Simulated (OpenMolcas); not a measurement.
# C4H8Br2 (2,3-dibromobutane), step by step

Aim: a series of 9 runs (HF/ANO-RCC-VDZP, CASSCF(6,6)/ANO-RCC-VDZP, DMRG(6,6)/ANO-RCC-VDZP) of C4H8Br2 (2,3-dibromobutane). The setting varied is the bond dimension. 

The results are computed with OpenMolcas 26.06.

## 1. The structure to begin with

The species is C4H8Br2 (14 atoms), meant as a singlet with charge 0. SMILES: `CC(Br)C(C)Br`. The coordinates come from a GFN2-xTB relaxation. This is one conformer, not always the lowest.

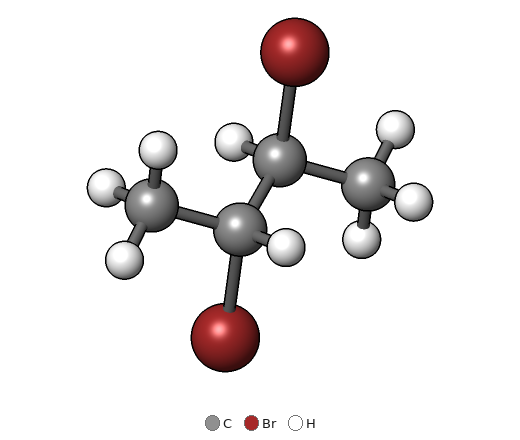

Viewed from a chosen angle; carbon grey, bromine red, hydrogen white.

## 2. A single-point energy at HF/ANO-RCC-VDZP (DKH2, RICD fitting) (run 1)

step1.input reads:

```
&GATEWAY
  Coord
  14
  angstrom
  C       -0.097880       0.322350       1.926090
  C        0.318170      -0.313620       0.613700
  Br       2.286420      -0.128250       0.443770
  C       -0.316700       0.314130      -0.614270
  C        0.097290      -0.323640      -1.926010
  Br      -2.285980       0.133950      -0.442700
  H        0.087820       1.395560       1.909440
  H       -1.157560       0.154270       2.109280
  H        0.463530      -0.111890       2.750860
  H        0.136940      -1.391460       0.625640
  H       -0.135070       1.391820      -0.627250
  H       -0.090030      -1.396410      -1.907840
  H        1.157170      -0.157070      -2.109900
  H       -0.464130       0.110270      -2.750810
  Basis
  ANO-RCC-VDZP
  Group
  NoSym
  RICD

&SEWARD

&SCF
  PrOrbitals
  0
```

On the command line:

```sh
$ export MOLCAS_MEM=1860
$ pymolcas step1.input > step1.log
```

Log:

```text
--- Start Module: gateway ---
[...]
--- Stop Module: gateway /rc=_RC_ALL_IS_WELL_ ---
[...]
--- Start Module: seward ---
[...]
      Basis functions          150
--- Stop Module: seward /rc=_RC_ALL_IS_WELL_ ---
[...]
--- Start Module: scf ---
[...]
       Convergence after  12 Iterations
[...]
::    Total SCF energy                              -5364.8875297875
[...]
      Total spin, S                                     0.0000000000
[...]
      Total electronic charge=  102.000000
      Total            charge=   -0.000000
[...]
      Dipole Moment (debye):
      Origin of the operator (angstrom)=    0.0002    0.0020    0.0004
                   X=  4.2091E-03               Y= -4.8616E-03               Z= -1.2277E-03           Total=  6.5467E-03
      Quadrupole Moment (debye*angstrom):
[...]
--- Stop Module: scf /rc=_RC_ALL_IS_WELL_ ---
[...]
```

Run time: 29 s. Hardware: 1 thread of Arm Neoverse V1, shared host; peak memory 0.27 GiB.

## 3. A single-point energy at CASSCF(6,6)/ANO-RCC-VDZP (DKH2, RICD fitting) (run 2)

step2.inp reads:

```
&GATEWAY
Coord
14
angstrom
C       -0.097880       0.322350       1.926090
C        0.318170      -0.313620       0.613700
Br       2.286420      -0.128250       0.443770
C       -0.316700       0.314130      -0.614270
C        0.097290      -0.323640      -1.926010
Br      -2.285980       0.133950      -0.442700
H        0.087820       1.395560       1.909440
H       -1.157560       0.154270       2.109280
H        0.463530      -0.111890       2.750860
H        0.136940      -1.391460       0.625640
H       -0.135070       1.391820      -0.627250
H       -0.090030      -1.396410      -1.907840
H        1.157170      -0.157070      -2.109900
H       -0.464130       0.110270      -2.750810
Basis=ANO-RCC-VDZP
Group=NoSym
RICD
&SEWARD
&RASSCF
FileOrb=$CurrDir/step1.ScfOrb
Spin=1
Nactel=6 0 0
Inactive=48
Ras2=6
OrbListing=Nothing
```

On the command line:

```sh
$ export MOLCAS_MEM=1860
$ pymolcas step2.inp > step2.log
```

Log:

```text
--- Start Module: gateway ---
[...]
--- Stop Module: gateway /rc=_RC_ALL_IS_WELL_ ---
[...]
--- Start Module: seward ---
[...]
      Basis functions          150
--- Stop Module: seward /rc=_RC_ALL_IS_WELL_ ---
[...]
--- Start Module: rasscf ---
[...]
      Number of active orbitals                  6
[...]
      Spin quantum number                      0.0
[...]
      Active orbitals                            6
[...]
      Number of CSFs                           175
[...]
      Number of root(s) required                 1
[...]
 ###    WARNING: Large orbital rotation.                                     ###
 ###############################################################################
      Molecular orbital  52 of symmetry 1 MO space 2  weight is    0.472667
[...]
      Convergence after 46 iterations
[...]
      printout of CI-coefficients larger than  0.05 for root  1
      energy=   -5364.935479
      conf/sym  111111     Coeff  Weight
             1  222000  -0.97853 0.95752
            29  202200   0.05602 0.00314
            34  202002   0.06960 0.00484
            38  ud2u0d  -0.12493 0.01561
            41  022200   0.06243 0.00390
            46  022002   0.07155 0.00512
      Natural orbitals and occupation numbers for root  1
      sym 1:   1.960744   1.963780   1.989381   0.034469   0.011027   0.040598
      ************************************************************************************************************************
      *                                                    Final results                                                     *
[...]
::    RASSCF root number  1 Total energy:  -5364.93547943
[...]
      Total electronic charge=  102.000000
      Total            charge=   -0.000000
[...]
      Dipole Moment (debye):
      Origin of the operator (angstrom)=    0.0002    0.0020    0.0004
                   X=  3.3552E-02               Y= -5.1542E-03               Z= -7.6666E-03           Total=  3.4801E-02
      Quadrupole Moment (debye*angstrom):
[...]
--- Stop Module: rasscf /rc=_RC_ALL_IS_WELL_ ---
[...]
```

Run time: 89 s. Hardware: 1 thread of Arm Neoverse V1, shared host; peak memory 0.27 GiB.

Runs 3 to 8 aren't shown in full; the table further down has their settings and results.

## 4. A single-point energy at DMRG(6,6)/ANO-RCC-VDZP (DKH2, RICD fitting, bond dimension 128) (run 9)

step9.inp reads:

```
&GATEWAY
  Coord
  14
  angstrom
  C       -0.097880       0.322350       1.926090
  C        0.318170      -0.313620       0.613700
  Br       2.286420      -0.128250       0.443770
  C       -0.316700       0.314130      -0.614270
  C        0.097290      -0.323640      -1.926010
  Br      -2.285980       0.133950      -0.442700
  H        0.087820       1.395560       1.909440
  H       -1.157560       0.154270       2.109280
  H        0.463530      -0.111890       2.750860
  H        0.136940      -1.391460       0.625640
  H       -0.135070       1.391820      -0.627250
  H       -0.090030      -1.396410      -1.907840
  H        1.157170      -0.157070      -2.109900
  H       -0.464130       0.110270      -2.750810
  Basis
  ANO-RCC-VDZP
  Group
  NoSym
  RICD

&SEWARD

&RASSCF
  FileOrb
  $CurrDir/step2.RasOrb
  Spin
  1
  Nactel
  6 0 0
  Inactive
  48
  Ras2
  6
  OrbListing
  Nothing
  DMRG
  RGInput
  nsweeps = 6
  max_bond_dimension = 128
  EndRG
```

On the command line:

```sh
$ export MOLCAS_MEM=1860
$ pymolcas step9.inp > step9.log
```

Log:

```text
--- Start Module: gateway ---
[...]
--- Stop Module: gateway /rc=_RC_ALL_IS_WELL_ ---
[...]
--- Start Module: seward ---
[...]
      Basis functions          150
--- Stop Module: seward /rc=_RC_ALL_IS_WELL_ ---
[...]
--- Start Module: rasscf ---
[...]
      Number of active orbitals                  6
[...]
      Spin quantum number                      0.0
[...]
      Active orbitals                            6
[...]
      Jacobi-Davidson threshold                   0.100E-10
[...]
      Number of root(s) required                 1
[...]
      Convergence after  4 iterations
[...]
      Natural orbitals and occupation numbers for root  1
      sym 1:   1.960745   1.963781   1.989381   0.034468   0.011027   0.040597
      ************************************************************************************************************************
      *                                                    Final results                                                     *
[...]
::    RASSCF root number  1 Total energy:  -5364.93547944
[...]
      Total electronic charge=  102.000000
      Total            charge=   -0.000000
[...]
      Dipole Moment (debye):
      Origin of the operator (angstrom)=    0.0002    0.0020    0.0004
                   X=  3.3575E-02               Y= -5.1918E-03               Z= -7.6438E-03           Total=  3.4823E-02
      Quadrupole Moment (debye*angstrom):
[...]
--- Stop Module: rasscf /rc=_RC_ALL_IS_WELL_ ---
[...]
```

Run time: 31 s. Hardware: 1 thread of Arm Neoverse V1, shared host; peak memory 0.27 GiB.

## 5. Overview of the runs

```
run                                                            level  bond dimension      active rule   energy (Eh)  dipole moment (D) of the reference  wall time
  1                             HF/ANO-RCC-VDZP (DKH2, RICD fitting)               –                –  -5364.887530                                0.01       29 s
  2                    CASSCF(6,6)/ANO-RCC-VDZP (DKH2, RICD fitting)               –  frontier window  -5364.935479                                0.03       89 s
  3    DMRG(6,6)/ANO-RCC-VDZP (DKH2, RICD fitting, bond dimension 2)               2  frontier window  -5364.925258                                0.11    1.8 min
  4    DMRG(6,6)/ANO-RCC-VDZP (DKH2, RICD fitting, bond dimension 4)               4  frontier window  -5364.930424                                0.04       84 s
  5    DMRG(6,6)/ANO-RCC-VDZP (DKH2, RICD fitting, bond dimension 8)               8  frontier window  -5364.935096                                0.04       44 s
  6   DMRG(6,6)/ANO-RCC-VDZP (DKH2, RICD fitting, bond dimension 16)              16  frontier window  -5364.935448                                0.04       31 s
  7   DMRG(6,6)/ANO-RCC-VDZP (DKH2, RICD fitting, bond dimension 32)              32  frontier window  -5364.935479                                0.03       31 s
  8   DMRG(6,6)/ANO-RCC-VDZP (DKH2, RICD fitting, bond dimension 64)              64  frontier window  -5364.935479                                0.03       31 s
  9  DMRG(6,6)/ANO-RCC-VDZP (DKH2, RICD fitting, bond dimension 128)             128  frontier window  -5364.935479                                0.03       31 s
```

Convergence of the total energy of singlet C4H8Br2 with the bond dimension, against the last point:

```
bond dimension  from the last (mEh)  wall time
             2              +10.221    1.8 min
             4               +5.055       84 s
             8               +0.383       44 s
            16               +0.031       31 s
            32               +0.000       31 s
            64               +0.000       31 s
           128               +0.000       31 s
```

Convergence of the dipole moment (CASSCF density) of singlet C4H8Br2 with the bond dimension, against the last point:

```
bond dimension  from the last (D)  wall time
             2            +0.0798    1.8 min
             4            +0.0070       84 s
             8            +0.0010       44 s
            16            +0.0039       31 s
            32            +0.0000       31 s
            64            +0.0000       31 s
           128            +0.0000       31 s
```

## 6. Outcome

| quantity | value |
| --- | --- |
| run 9, DMRG(6,6)/ANO-RCC-VDZP: total energy | -5364.93548 Eh |
| run 9, DMRG(6,6)/ANO-RCC-VDZP: dipole moment (CASSCF density) | 0.03 D |

For the total energy of singlet C4H8Br2 to stay within 10 mEh of the last point, 4 is the first point of the series from which all later ones do (84 s against 31 s). For the total energy of singlet C4H8Br2 to stay within 2 mEh of the last point, 8 is the first point of the series from which all later ones do (44 s against 31 s). Below the HF energy at the same shape and in the same basis (ANO-RCC-VDZP): CASSCF(6,6) -47.9 mEh; DMRG(6,6) -47.9 mEh. Active-space methods hold only the correlation inside their space unless a perturbation or CI step follows. All runs together took 8 min, the longest 1.8 min.
